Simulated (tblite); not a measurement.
## Geometry relaxation of C5H9FGeO

- system: C5H9FGeO
- method: GFN2-xTB geometry optimisation, gas phase (tblite 0.8.0)

It belongs to a series of runs on one base structure; here: C replaced by Ge.

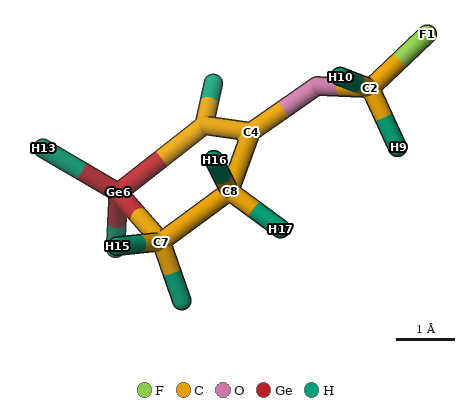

The input geometry (stick view, seen at a tilt; atoms are numbered from 1 in the order of the input). Sticks mark near contacts.

The input
```
{"job": {"kind": "relax", "xc": "GFN2-xTB", "basis": "xTB"}, "charge": 0, "multiplicity": 1}
F     -3.892000     1.050200    -0.257600
C     -2.772100     0.270400    -0.328700
O     -1.618900     1.056500    -0.005500
C     -0.319400     0.573200    -0.029500
C      0.689700     1.375200     0.265000
Ge     2.364800     0.523700     0.170300
C      1.496000    -1.169200    -0.120200
C      0.015800    -0.864700    -0.374700
H     -2.859400    -0.565200     0.415600
H     -2.677800    -0.151100    -1.340000
H      0.558200     2.422400     0.495000
H      3.114800     0.569600     1.530500
H      3.169100     0.987200    -1.058700
H      1.610300    -1.791800     0.796600
H      1.951500    -1.690900    -0.977100
H     -0.217200    -1.023800    -1.443800
H     -0.620400    -1.559700     0.219400
```

The first line tells a small driver script what to run in tblite; the rest is the geometry in Å.

Machine: 1 CPU thread, shared host.

Launched with:
```bash
OMP_NUM_THREADS=1 python <driver script> task.json out
```

The program's output
```
step      E/eV     max force
  0    -706.46436    1.418
  1    -706.58109    0.830
  2    -706.63583    0.532
  3    -706.66709    0.566
  4    -706.70745    0.500
  5    -706.72843    0.332
  6    -706.74559    0.282
  7    -706.75611    0.301
  8    -706.76431    0.249
  9    -706.76863    0.141
 10    -706.77117    0.138
 11    -706.77305    0.115
 12    -706.77475    0.093
 13    -706.77604    0.086
 14    -706.77699    0.072
 15    -706.77784    0.102
 16    -706.77872    0.118
 17    -706.77959    0.106
 18    -706.78044    0.072
 19    -706.78135    0.098
 20    -706.78236    0.102
 21    -706.78331    0.069
 22    -706.78399    0.046
 23    -706.78446    0.046
 24    -706.78489    0.061
 25    -706.78536    0.061
 26    -706.78578    0.048
 27    -706.78605    0.032
 28    -706.78620    0.032
 29    -706.78633    0.033
 30    -706.78644    0.027
 31    -706.78650    0.017
 32    -706.78653    0.016
 33    -706.78656    0.016
 34    -706.78661    0.022
 35    -706.78668    0.030
 36    -706.78678    0.030
 37    -706.78689    0.023
 38    -706.78698    0.026
 39    -706.78707    0.026
 40    -706.78718    0.030
 41    -706.78731    0.028
 42    -706.78744    0.029
 43    -706.78758    0.040
 44    -706.78777    0.055
 45    -706.78807    0.062
 46    -706.78849    0.052
 47    -706.78903    0.068
 48    -706.78958    0.065
 49    -706.79008    0.082
 50    -706.79052    0.077
 51    -706.79086    0.044
 52    -706.79108    0.042
 53    -706.79124    0.041
 54    -706.79139    0.059
 55    -706.79155    0.060
 56    -706.79173    0.038
 57    -706.79191    0.023
 58    -706.79196    0.025
 59    -706.79207    0.021
 60    -706.79213    0.017
 61    -706.79219    0.017
 62    -706.79223    0.015
 63    -706.79227    0.014
 64    -706.79230    0.012
 65    -706.79233    0.010
```

Trajectory as extended XYZ (Å, eV, eV/Å), 6 of the 66 frames kept, from step=0 to step=65
```
17
Properties=species:S:1:pos:R:3:forces:R:3 step=0 energy=-706.46436
F    -3.8920    1.0502   -0.2576    0.9650  -0.4210  -0.0250
C    -2.7721    0.2704   -0.3287    1.1480  -0.1180   0.6850
O    -1.6189    1.0565   -0.0055   -0.5970  -0.2910  -0.2500
C    -0.3194    0.5732   -0.0295   -0.8710  -0.5210  -0.0670
C     0.6897    1.3752    0.2650   -0.2070   1.3840   0.2280
Ge    2.3648    0.5237    0.1703    1.2640   0.5050   0.3030
C     1.4960   -1.1692   -0.1202    0.0390  -1.0740   0.1050
C     0.0158   -0.8647   -0.3747   -0.7340  -0.3820  -0.0820
H    -2.8594   -0.5652    0.4156   -0.2470   0.4770  -0.3190
H    -2.6778   -0.1511   -1.3400   -0.2070   0.1530  -0.0730
H     0.5582    2.4224    0.4950   -0.2950  -0.1110  -0.0090
H     3.1148    0.5696    1.5305   -0.0370   0.1000  -0.7340
H     3.1691    0.9872   -1.0587    0.0230  -0.0780   0.5730
H     1.6103   -1.7918    0.7966   -0.1110   0.1580  -0.7620
H     1.9515   -1.6909   -0.9771   -0.3460  -0.1680   0.4540
H    -0.2172   -1.0238   -1.4438   -0.0240   0.0010   0.3750
H    -0.6204   -1.5597    0.2194    0.2370   0.3850  -0.4040
17
Properties=species:S:1:pos:R:3:forces:R:3 step=13 energy=-706.77604
F    -3.7757    1.0343   -0.2516   -0.0650  -0.0390  -0.0210
C    -2.6844    0.2343   -0.3182   -0.0090  -0.0130   0.0160
O    -1.6093    1.0428   -0.0092    0.0110  -0.0070   0.0030
C    -0.3231    0.5753   -0.0188    0.0550   0.0300   0.0140
C     0.6626    1.4279    0.2685    0.0480   0.0250   0.0060
Ge    2.3699    0.5453    0.1761   -0.0130   0.0210  -0.0130
C     1.4626   -1.1953   -0.1265   -0.0410   0.0030  -0.0050
C    -0.0179   -0.8586   -0.3750   -0.0390   0.0000   0.0020
H    -2.8405   -0.5790    0.4094    0.0190  -0.0230   0.0600
H    -2.6470   -0.1722   -1.3414    0.0550  -0.0020  -0.0660
H     0.4308    2.4532    0.4982    0.0510  -0.0210   0.0050
H     3.1996    0.6154    1.4293    0.0010  -0.0110  -0.0100
H     3.2582    1.0059   -0.9509   -0.0050  -0.0070   0.0160
H     1.5603   -1.8244    0.7601   -0.0210   0.0380  -0.0620
H     1.8722   -1.7601   -0.9635   -0.0290   0.0060   0.0580
H    -0.2620   -1.0055   -1.4318   -0.0110  -0.0020   0.0160
H    -0.6634   -1.5271    0.2017   -0.0080   0.0010  -0.0210
17
Properties=species:S:1:pos:R:3:forces:R:3 step=26 energy=-706.78578
F    -3.7904    0.9634   -0.2830    0.0230  -0.0160  -0.0040
C    -2.6623    0.2141   -0.3152    0.0010  -0.0210  -0.0120
O    -1.6170    1.0603    0.0101   -0.0030  -0.0360  -0.0050
C    -0.3251    0.6035   -0.0106   -0.0110  -0.0170  -0.0080
C     0.6736    1.4431    0.2711   -0.0170  -0.0060   0.0010
Ge    2.3675    0.5403    0.1652    0.0170  -0.0300   0.0030
C     1.4347   -1.1883   -0.1310    0.0340   0.0330   0.0060
C    -0.0384   -0.8327   -0.3776    0.0210  -0.0020   0.0070
H    -2.7986   -0.6004    0.4177   -0.0040   0.0300   0.0110
H    -2.5789   -0.1981   -1.3359    0.0080   0.0210   0.0130
H     0.4724    2.4703    0.5126   -0.0190   0.0210   0.0040
H     3.2027    0.5917    1.4145    0.0000  -0.0100   0.0140
H     3.2663    0.9999   -0.9503   -0.0010  -0.0020  -0.0330
H     1.5237   -1.8050    0.7629   -0.0120   0.0000   0.0040
H     1.8354   -1.7734   -0.9560   -0.0110   0.0010  -0.0030
H    -0.2865   -0.9759   -1.4334    0.0040   0.0280  -0.0060
H    -0.6860   -1.5007    0.1953   -0.0300   0.0060   0.0070
17
Properties=species:S:1:pos:R:3:forces:R:3 step=39 energy=-706.78707
F    -3.7872    0.9545   -0.3032    0.0010   0.0120  -0.0040
C    -2.6573    0.2087   -0.3117   -0.0050  -0.0050   0.0000
O    -1.6181    1.0587    0.0210    0.0000  -0.0080   0.0030
C    -0.3252    0.6059   -0.0033   -0.0010  -0.0040  -0.0060
C     0.6722    1.4473    0.2781    0.0020  -0.0090  -0.0030
Ge    2.3674    0.5402    0.1643    0.0000   0.0260  -0.0010
C     1.4330   -1.1844   -0.1254   -0.0160  -0.0120  -0.0050
C    -0.0380   -0.8270   -0.3799   -0.0050   0.0020  -0.0050
H    -2.8028   -0.5963    0.4288   -0.0060  -0.0020   0.0120
H    -2.5572   -0.2107   -1.3267    0.0010  -0.0060  -0.0070
H     0.4640    2.4748    0.5175    0.0170  -0.0170   0.0100
H     3.2125    0.5800    1.4087   -0.0040   0.0100  -0.0110
H     3.2544    0.9858   -0.9687   -0.0040   0.0060   0.0060
H     1.5164   -1.7991    0.7703   -0.0120  -0.0020   0.0050
H     1.8316   -1.7730   -0.9486    0.0050  -0.0150   0.0000
H    -0.2755   -0.9540   -1.4405    0.0140   0.0130  -0.0030
H    -0.6972   -1.4994    0.1758    0.0120   0.0080   0.0080
17
Properties=species:S:1:pos:R:3:forces:R:3 step=52 energy=-706.79108
F    -3.7624    0.9789   -0.4224    0.0190   0.0130   0.0030
C    -2.6631    0.1975   -0.2842   -0.0050  -0.0100  -0.0060
O    -1.6236    1.0316    0.0873   -0.0130   0.0000  -0.0050
C    -0.3257    0.5986    0.0171   -0.0160  -0.0040   0.0250
C     0.6702    1.4355    0.3167    0.0020  -0.0060  -0.0090
Ge    2.3674    0.5404    0.1436    0.0080  -0.0050  -0.0050
C     1.4274   -1.1896   -0.1021    0.0010   0.0100  -0.0050
C    -0.0237   -0.8127   -0.4238   -0.0100   0.0030  -0.0110
H    -2.9043   -0.5495    0.4924    0.0150   0.0060   0.0110
H    -2.4980   -0.2935   -1.2569    0.0140   0.0080  -0.0020
H     0.4666    2.4524    0.6000   -0.0090  -0.0090   0.0080
H     3.2734    0.6147    1.3422   -0.0140  -0.0110  -0.0040
H     3.1922    0.9773   -1.0392    0.0000   0.0070   0.0060
H     1.4577   -1.7637    0.8238    0.0220   0.0290   0.0200
H     1.8442   -1.8248   -0.8806   -0.0090  -0.0100  -0.0050
H    -0.1886   -0.8661   -1.5036    0.0030  -0.0180  -0.0270
H    -0.7167   -1.5149    0.0463   -0.0070  -0.0040   0.0060
17
Properties=species:S:1:pos:R:3:forces:R:3 step=65 energy=-706.79233
F    -3.7516    0.9890   -0.4459   -0.0030   0.0060   0.0000
C    -2.6636    0.1978   -0.2783    0.0030   0.0000   0.0010
O    -1.6235    1.0256    0.1026    0.0020  -0.0020   0.0040
C    -0.3268    0.5926    0.0205    0.0020   0.0010  -0.0040
C     0.6685    1.4287    0.3238   -0.0010   0.0000   0.0020
Ge    2.3677    0.5422    0.1296    0.0010   0.0020   0.0030
C     1.4271   -1.1881   -0.1012   -0.0070  -0.0020  -0.0010
C    -0.0214   -0.8132   -0.4367   -0.0030   0.0010   0.0000
H    -2.9234   -0.5352    0.5053   -0.0040  -0.0090   0.0010
H    -2.4839   -0.3056   -1.2413   -0.0030  -0.0040  -0.0070
H     0.4593    2.4394    0.6244    0.0040   0.0020  -0.0040
H     3.2747    0.6087    1.3264    0.0060  -0.0050   0.0010
H     3.1844    0.9908   -1.0536   -0.0010   0.0040  -0.0010
H     1.4528   -1.7330    0.8428    0.0040   0.0040   0.0010
H     1.8415   -1.8476   -0.8606    0.0010   0.0000   0.0030
H    -0.1711   -0.8577   -1.5200   -0.0010   0.0010   0.0000
H    -0.7177   -1.5226    0.0185   -0.0010   0.0010   0.0000
```

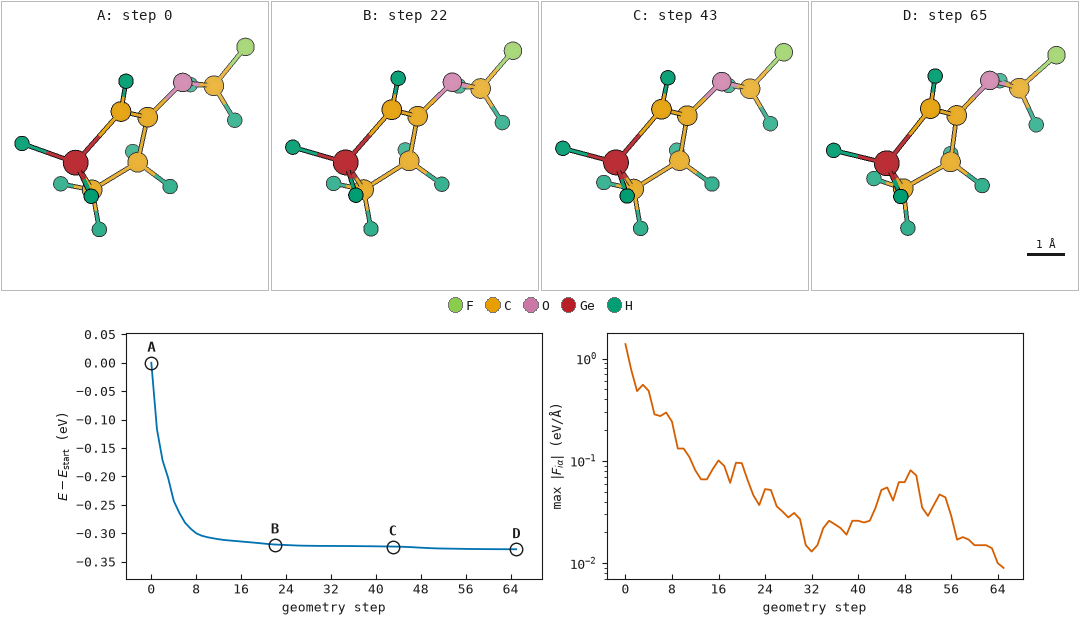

Frames of the relaxation (ball-and-stick view, seen at a tilt) above the curves, on which the letters mark them (steps are counted from 0).

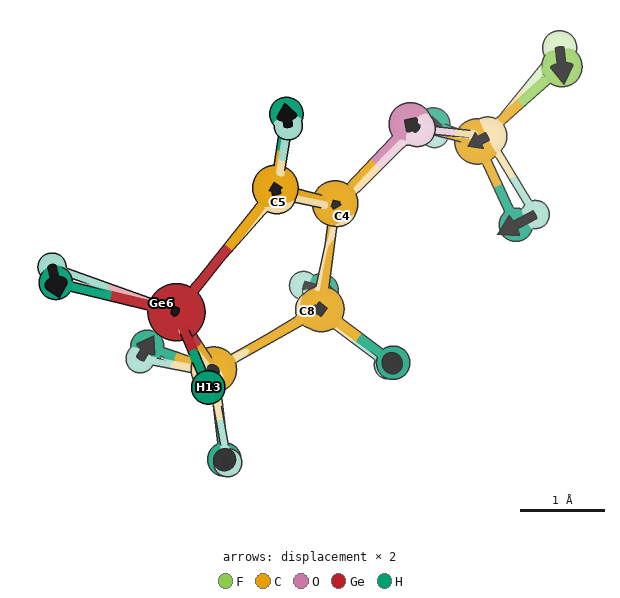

Start (faint) and end (solid) with the displacements as black arrows, magnified 2 times (ball-and-stick view, seen at a tilt). The two geometries are laid on each other by the best rigid fit. The energy falls by 0.328 eV in 65 geometry steps. Largest force component: 1.4 eV/Å at the start, 0.009 eV/Å at the end. The largest moves after the best rigid fit, 0.27 Å, are those of H10 and H12. By element the largest moves are H 0.27 Å, F 0.24 Å, C 0.14 Å, O 0.11 Å, Ge 0.04 Å. Among the contacts that change: Ge6–C7 1.925 → 1.983 Å, Ge6–H12 1.554 → 1.503 Å, C2–O3 1.433 → 1.383 Å, C5–Ge6 1.881 → 1.926 Å. Among the angles that change: H12–Ge6–H13 115.9° → 106.6°, Ge6–C5–H11 123.9° → 129.2°, Ge6–C7–H15 110.3° → 115.4°. (Atoms are counted from 1 in the order of the input.)

Results in brief

- outcome: converged
- total energy: −706.7923 eV
- wall time: 0.75 s
- peak memory: 0.18 GiB

Hardware: one thread of Arm Neoverse N1. The machine was shared with other jobs.
